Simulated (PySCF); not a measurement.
Frequency calculation, with input and output: TaCl$_{3}$

- system: TaCl$_{3}$
- method: RKS-based PBE0, Ta def2-TZVP with ECP60, Cl def2-TZVP; non-relativistic Hamiltonian with a scalar-relativistic core potential; density fitting (PySCF 2.14.0)

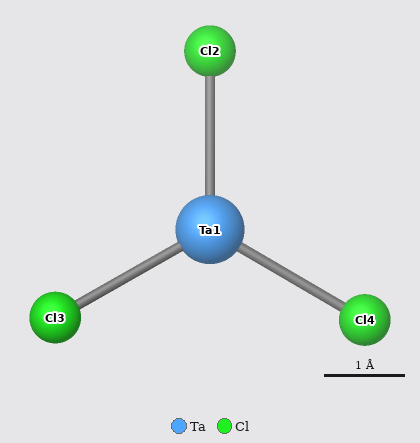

**Figure 1.** The structure as given in the input (ball-and-stick view, seen on its broad side; atoms are numbered from 1 in the order of the input). Sticks mark near contacts.

Input:
```python
from pyscf import gto, scf, dft
mol = gto.M(atom='''
Ta     0.000000    -0.000000     0.000000
Cl     2.243034    -0.000000     0.000000
Cl    -1.121517     1.942525     0.000000
Cl    -1.121517    -1.942525     0.000000''',
    basis={'Ta': 'def2-TZVP', 'Cl': 'def2-TZVP'},
    ecp={'Ta': 'def2-TZVP'},
    charge=0, spin=0)
mf = dft.RKS(mol, xc='PBE0')
mf.grids.atom_grid = (75, 302)
aux = {'Ta': 'def2-universal-JKFIT', 'Cl': 'def2-universal-JKFIT'}
mf = mf.density_fit(auxbasis=aux)
mf.conv_tol = 1e-09
mf.diis_space = 10
mf.max_cycle = 60
mf.verbose = 4
mf.kernel()
```

The script is an equivalent of the set-up of the self-consistent field. The run itself was carried out by a driver, which started from the orbitals of the step before it where there was one and computed the further properties.

Machine: 4 threads of Arm Neoverse V2, 24 GiB of memory available, shared host.

Launch command:
```bash
OMP_NUM_THREADS=4 python axn.py task.json out
```

What the program printed:
```
init E= -1437.34031323989
  HOMO = -0.205129695600178  LUMO = -0.0973491598908235  gap/eV = 2.93286
cycle= 1 E= -1437.34031323989  delta_E= -5.68e-12  |g|= 3.82e-06  |ddm|= 8.33e-06
  HOMO = -0.205129493057512  LUMO = -0.0973491413595533  gap/eV = 2.93285
Extra cycle  E= -1437.34031323989  delta_E= 5.91e-12  |g|= 5.14e-06  |ddm|= 8.16e-06
converged SCF energy = -1437.34031323989
```

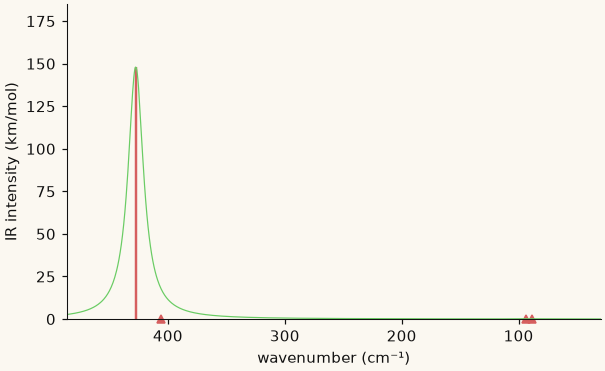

**Figure 2.** Harmonic infrared spectrum, unscaled: sticks (degenerate modes added up, dark ones marked on the axis) with a Lorentzian envelope of 16 cm⁻¹ full width, scaled to the tallest stick. 6 modes from 89 to 427 cm⁻¹, none imaginary. The strongest line is at 427 cm⁻¹ (148 km/mol). All modes, in cm⁻¹ (km/mol): 89 (0.0), 94 (0.0), 94 (0.0), 406 (0.0), 427 (74), 427 (74).

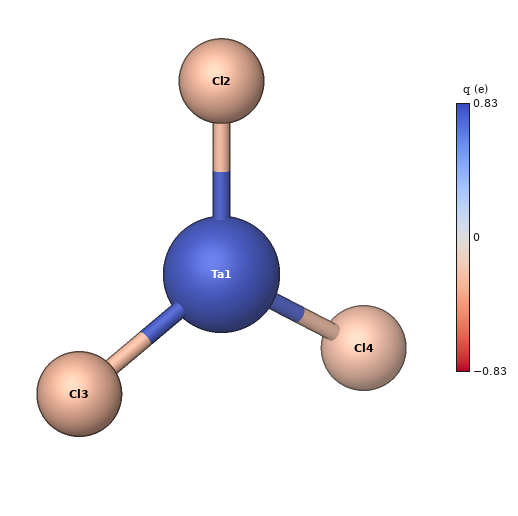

**Figure 3.** Mulliken charges, as the colour of each atom (ball-and-stick view, seen at a tilt; atoms are numbered from 1 in the order of the input). By element: Ta +0.79 and Cl −0.26 e.

Results in brief:

| quantity | value |
| --- | --- |
| outcome | converged |
| total energy | −1437.340313 hartree |
| HOMO | −5.58 eV |
| LUMO | −2.65 eV |
| zero-point energy | 0.003503 hartree |
| dipole moment | 0.00 D |
| wavenumbers, lowest and highest | 89 and 427 cm⁻¹ |
| wall time | 36 s (CPU time 1.9 min) |
| peak memory | 1.6 GiB |
